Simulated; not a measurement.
TiH5O4F: several calculations on one system

## 1. Relaxation

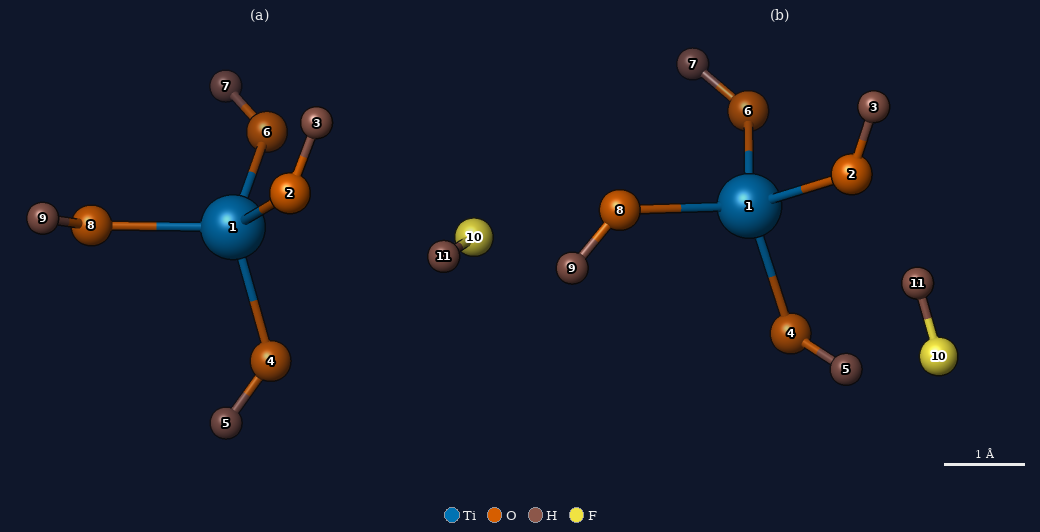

The structure of TiH5O4F before (left) and after (right) a relaxation, at one scale.

Style: ball-and-stick. Shown at a tilt.

The run was meant to prepare an end point of a later path (reaction) calculation, from a guessed geometry; whether the relaxed structure still is that end point isn't judged here.

Method: RKS B3LYP-D4/def2-SVP. Set-up: no spin polarisation; force threshold 0.03 eV/Å; at most 50 steps.

Summarise the run.

Answer. After 41 accepted moves (48 points after the start) the energy has fallen by 47.1 kJ/mol. The largest force component goes from 1.1 to 0.018 eV/Å. The line search rejected the trial steps at points 8, 11, 26, 40, 41, 44, 47 of the run, counted from 0. F10 moves most after the best rigid fit: 1.94 Å. By element the largest moves are F 1.94 Å, H 1.46 Å, O 0.84 Å, Ti 0.33 Å. Near-neighbour distances that change, for instance: Ti1–F10 3.030 → 3.335 Å, Ti1–H11 2.844 → 2.756 Å, F10–H11 0.927 → 0.961 Å, Ti1–O2 1.885 → 1.853 Å. Among the angles between lasting bonds that change: Ti1–O4–H5 129.1° → 116.8°, Ti1–O2–H3 121.8° → 130.4°, O2–Ti1–O4 109.0° → 102.0°. Among other motions, groups turn about Ti1–O4 by about 105°, Ti1–O8 by about 100°.

Limits of the set-up: the start holds two separate molecules, 2.2 Å apart at their closest, whose relative position is a soft coordinate.

## 2. Relaxation

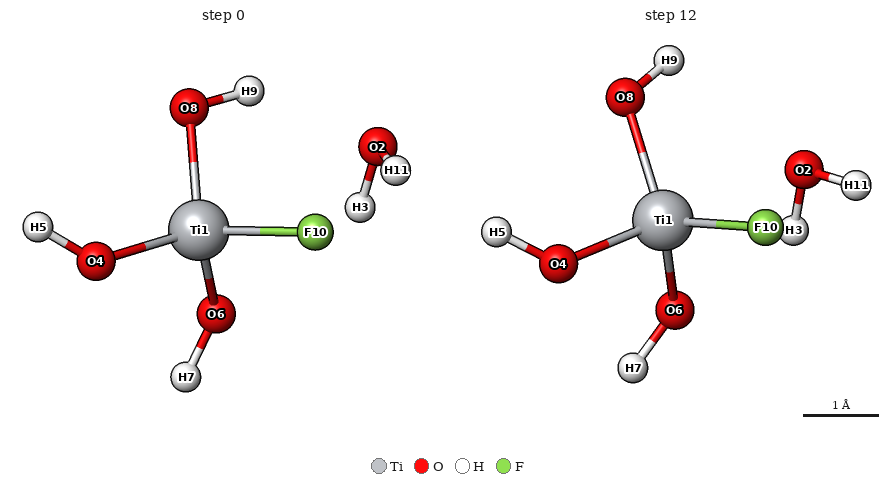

The structure of TiH5O4F before (left) and after (right) a relaxation, at one scale.

A ball-and-stick model, seen at a tilt.

The run was meant to prepare an end point of a later path (reaction) calculation, from a guessed geometry; whether the relaxed structure still is that end point isn't judged here.

Computed with RKS B3LYP-D4/def2-SVP. Set-up: no spin polarisation; force threshold 0.03 eV/Å; at most 50 steps.

Question: Describe what moved and what it gained.

Answer: The energy falls by 10.8 kJ/mol in 10 accepted moves (12 points after the start). The largest force component goes from 0.65 to 0.019 eV/Å. The line search rejected the trial steps at points 9, 11 of the run, counted from 0. The atom that moves furthest after the best rigid fit is H9 (0.55 Å). Largest moves by element: H 0.55 Å, O 0.45 Å, Ti 0.27 Å, F 0.17 Å. Among the contacts that change: Ti1–O2 3.115 → 2.450 Å, Ti1–H3 3.022 → 2.586 Å, Ti1–H11 2.862 → 2.748 Å, Ti1–O6 1.800 → 1.836 Å. Bond angles that change, for instance: O8–Ti1–F10 105.0° → 115.6°, O4–Ti1–O6 113.5° → 103.9°, O4–Ti1–O8 111.9° → 102.4°.

## 3. Path

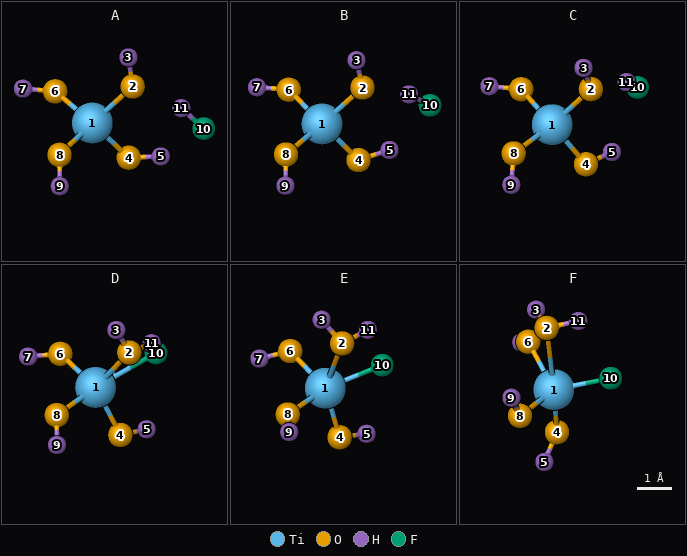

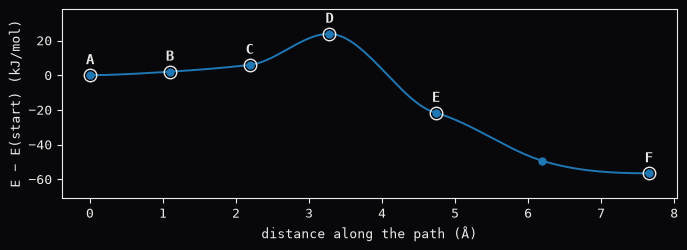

A nudged-elastic-band calculation for TiH5O4F. Images are numbered from 0 (start) to 6 (end). Frames A to F are images 0, 1, 2, 3, 4, 6. Style: ball-and-stick. Shown face on.

All numbers below come from an electronic-structure code, RKS B3LYP-D4/def2-SVP. Set-up: 5 movable images; climbing image; force threshold 0.05 eV/Å; iteration limit 60; starting path through a guess of the saddle point.

Q: Read off the barrier and say what moves.

A: Forward barrier 23.9 kJ/mol, backward barrier 80.4 kJ/mol, with image 3 at the top; the reaction energy is −56.6 kJ/mol. Breaking: F10–H11 (0.96 → 1.15 at the top → 2.31 Å). Forming: O2–H11 (1.61 → 1.20 at the top → 0.97 Å), Ti1–F10 (3.33 → 2.18 at the top → 1.79 Å). The band is converged.

Wall times: B3LYP-D4/def2-SVP relaxation (2 runs, 11 atoms), 31 s to 1.9 min each; B3LYP-D4/def2-SVP vibrational analysis, 98 s; B3LYP-D4/def2-SVP path search (11 atoms), 4.9 min. They ran on 4 threads of Arm Neoverse V2. Launch command: `dft run input.yaml --threads 4 --pin off --max-ram 5120MiB --backend cpu --events-out ev --progress --plain --runs-dir out`. This isn't a like-for-like benchmark. The hosts were shared with other jobs. The program was a development build.
